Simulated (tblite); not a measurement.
# Al2H2Se2Cl4 ((Cl2Al-mu-SeH)2): GFN1-xTB

Aim: the energy change on altering one bond length of Al2H2Se2Cl4 ((Cl2Al-mu-SeH)2) at GFN1-xTB, from 2 runs. 

The results are computed with tblite 0.8.0.

3 further runs of the same task are left out: 3 set aside as unsound or not needed.

## Step 1: The structure to begin with

Al2H2Se2Cl4: 10 atoms, total charge 0, spin state singlet. The shape comes from GFN2-xTB, which is rough for such elements, and wasn't checked as a minimum.

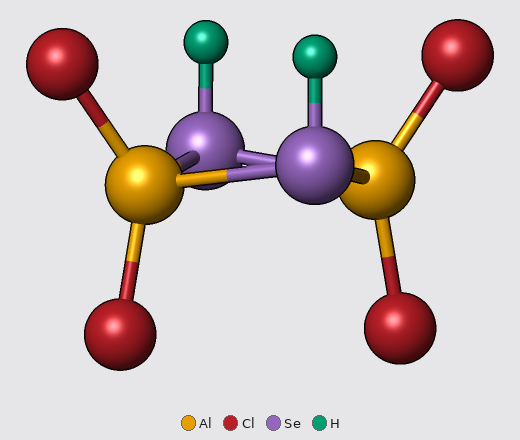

The structure, seen from a chosen angle (aluminium amber, chlorine red, selenium purple, hydrogen teal).

## Step 2: Energy and forces at GFN1-xTB

geom.xyz reads:

```xyz
10
start geometry
Al     1.385410    -0.226640     0.960550
Cl     2.629400     1.367440     0.884100
Cl     1.439610    -2.011170     1.918170
Se     0.927450    -0.759610    -1.512460
Al    -1.040960     0.831210    -1.057720
Cl    -2.719100    -0.197510    -1.537280
Cl    -0.315540     2.651950    -1.560480
Se    -0.907040     0.799730     1.509950
H      0.213630    -2.005560    -1.310590
H     -1.612860    -0.449850     1.705770
```

calc.py reads:

```python
"""GFN1-xTB energy and gradient"""
import json
import numpy as np
from tblite.interface import Calculator
from tblite.interface import symbols_to_numbers

symbols = list(map(str, np.loadtxt("geom.xyz", skiprows=2, usecols=0, dtype=str, ndmin=1)))
numbers = np.array(symbols_to_numbers(symbols))
positions = np.loadtxt("geom.xyz", skiprows=2, usecols=(1, 2, 3), ndmin=2) / 0.52917721

xtb = Calculator("GFN1-xTB", numbers, positions, charge=0, uhf=0)
xtb.set("verbosity", 0)
result = xtb.singlepoint()

print(f"Total energy: {result.get('energy') * 2625.4996:.8f} kJ/mol")
eps = np.atleast_2d(result.get("orbital-energies")) * 27.211386
occ = np.atleast_2d(result.get("orbital-occupations"))
filled = occ.sum(axis=0) if eps.shape[0] == 1 else occ[0]
homo = np.nonzero(filled > 0.5)[0].max()
print("  MO   occupation   energy/eV")
for i in range(max(0, homo - 4), min(eps.shape[1], homo + 5)):
    print(f"{i + 1:4d} {filled[i]:10.4f} {eps[0, i]:12.4f}")
mu = result.get("dipole") * 2.541746
print(f"dipole: {np.linalg.norm(mu):.4f} D, components " + " ".join(f"{c:.4f}" for c in mu))
q = result.get("charges")
g = result.get("gradient")
print("atom     charge      dE/dx        dE/dy        dE/dz   (Eh/bohr)")
for i, s in enumerate(symbols):
    print(f"{s:<2}{i + 1:<3} {q[i]:9.4f} {g[i, 0]:12.7f} {g[i, 1]:12.7f} {g[i, 2]:12.7f}")
print(f"gradient norm {np.linalg.norm(g):.6f} Eh/bohr")
out = {k: np.asarray(result.get(k)).tolist() for k in ("energy", "gradient", "charges", "dipole", "orbital-energies", "orbital-occupations")}
out.update(symbols=symbols, positions=(positions * 0.529177210903).tolist())
json.dump(out, open("results.json", "w"))
```

Command:

```bash
$ python calc.py
```

The program printed:

```text
Total energy: -72983.89074740 kJ/mol
  MO   occupation   energy/eV
  20     2.0000     -13.0808
  21     2.0000     -12.3878
  22     2.0000     -11.8758
  23     2.0000     -11.8414
  24     2.0000     -11.2747
  25     0.0000      -7.1427
  26     0.0000      -6.9934
  27     0.0000      -4.9477
  28     0.0000      -4.9298
dipole: 1.5592 D, components -0.7680 -1.3388 0.2208
atom     charge      dE/dx        dE/dy        dE/dz   (Eh/bohr)
Al1      0.2785    0.0407033   -0.0057714    0.0276173
Cl2     -0.1577   -0.0182237   -0.0116843   -0.0050201
Cl3     -0.1755   -0.0085198    0.0176674   -0.0142742
Se4     -0.0263    0.0057444   -0.0097712   -0.0118329
Al5      0.2785   -0.0296888    0.0249463   -0.0308541
Cl6     -0.1754    0.0213257    0.0046675    0.0105712
Cl7     -0.1576    0.0001557   -0.0197137    0.0102845
Se8     -0.0262   -0.0099253    0.0026184    0.0131810
H 9      0.0808   -0.0005972   -0.0020606   -0.0003928
H 10     0.0811   -0.0009744   -0.0008984    0.0007202
gradient norm 0.087339 Eh/bohr
```

Wall time 0.16 s (1 thread of Arm Neoverse V1, shared host).

## Step 3: The distorted shape, same level

xtb_job.py reads:

```python
import json
import numpy as np
from ase import Atoms
from ase.units import Bohr
from tblite.ase import TBLite
from ase.units import kcal, mol as mol_
from ase.units import Debye

atoms = Atoms(["Al", "Cl", "Cl", "Se", "Al", "Cl", "Cl", "Se", "H", "H"], positions=Bohr * np.array([
    [2.618045, -0.428288, 1.815176],
    [4.733618, 2.282661, 1.685163],
    [2.720469, -3.800560, 3.624816],
    [1.752626, -1.435455, -2.858135],
    [-1.967129, 1.570759, -1.998801],
    [-5.138354, -0.373240, -2.905038],
    [-0.596284, 5.011459, -2.948880],
    [-1.714057, 1.511271, 2.853392],
    [0.403702, -3.789959, -2.476656],
    [-3.047864, -0.850093, 3.223438],
]))
start = atoms.get_positions()

atoms.calc = TBLite(method="GFN1-xTB", multiplicity=1)
print(f"Potential energy: {atoms.get_potential_energy() / (kcal / mol_):.6f} kcal/mol")
print(f"Dipole: {np.linalg.norm(atoms.get_dipole_moment()) / Debye:.4f} D")
print("Charges:", np.round(atoms.get_charges(), 4))
print("Forces (eV/angstrom):")
for a, F in zip(atoms, atoms.get_forces()):
    print(f"{a.symbol:<2} {F[0]:11.6f} {F[1]:11.6f} {F[2]:11.6f}")
json.dump(dict(energy=atoms.get_potential_energy(), forces=atoms.get_forces().tolist(), dipole=atoms.get_dipole_moment().tolist(), charges=atoms.get_charges().tolist(),
               symbols=atoms.get_chemical_symbols(), start=start.tolist(), final=atoms.positions.tolist()), open("results.json", "w"))
```

Command:

```bash
$ python xtb_job.py
```

The program printed:

```text
------------------------------------------------------------
  cycle        total energy    energy error   density error
------------------------------------------------------------
      1     -27.75941359662  -2.7863744E+01   3.7423128E-01
      2     -27.76510156527  -5.6879687E-03   2.1855818E-01
      3     -27.76480963703   2.9192824E-04   2.8828441E-02
      4     -27.76596232167  -1.1526846E-03   1.2929625E-02
      5     -27.76616473781  -2.0241613E-04   3.9846907E-03
      6     -27.76620098370  -3.6245893E-05   5.2705765E-04
      7     -27.76620153096  -5.4725822E-07   9.3293742E-05
      8     -27.76620150258   2.8373719E-08   1.3223462E-04
      9     -27.76620153540  -3.2812864E-08   1.9822766E-05
------------------------------------------------------------

 total:                                   0.015 sec
Potential energy: -17423.554517 kcal/mol
Dipole: 0.7664 D
Charges: [ 0.279  -0.0989 -0.1914 -0.04    0.276  -0.1767 -0.1655 -0.0399  0.0786
  0.0789]
Forces (eV/angstrom):
Al   -6.751540   -5.613761   -1.164365
Cl    5.961140    6.840741    0.053864
Cl    0.391276   -1.046332    0.777094
Se   -0.403126    0.400656    0.555914
Al    1.539462   -1.354182    1.631619
Cl   -1.117753   -0.242710   -0.555044
Cl    0.008414    1.058703   -0.542156
Se    0.373325   -0.209452   -0.682585
H     0.008897    0.097117   -0.040736
H    -0.010096    0.069219   -0.033605
```

Run time: 0.2 s. Hardware: 1 thread of Arm Neoverse V1, shared host.

## Step 4: What came out

Level: GFN1-xTB.

| quantity | value |
| --- | --- |
| first shape: total energy | -27.79810 Eh |
| first shape: dipole moment | 1.56 D |
| first shape: HOMO energy | -11.27 eV |
| first shape: LUMO energy | -7.14 eV |
| first shape: HOMO–LUMO gap | 4.13 eV |
| first shape: largest force on an atom | 2.548 eV/Å |
| distorted shape: total energy | -27.76620 Eh |
| distorted shape: dipole moment | 0.77 D |
| distorted shape: largest force on an atom | 9.074 eV/Å |
| energy change with the Al1–Cl2 bond shortened from 2.023 to 1.821 Å | 0.868 eV |

**Reading.** With the Al1–Cl2 bond shortened from 2.023 to 1.821 Å the energy rises by 0.87 eV (20.0 kcal/mol). The first shape isn't relaxed at this level, so the change isn't measured from a minimum. The largest force (first shape) is 2.55 eV/Å: the shape isn't a stationary point for this species at this level. Mulliken charges (first shape) run from -0.18 on Cl3 to +0.28 on Al1. Mulliken charges (distorted shape) run from -0.19 on Cl3 to +0.28 on Al1.
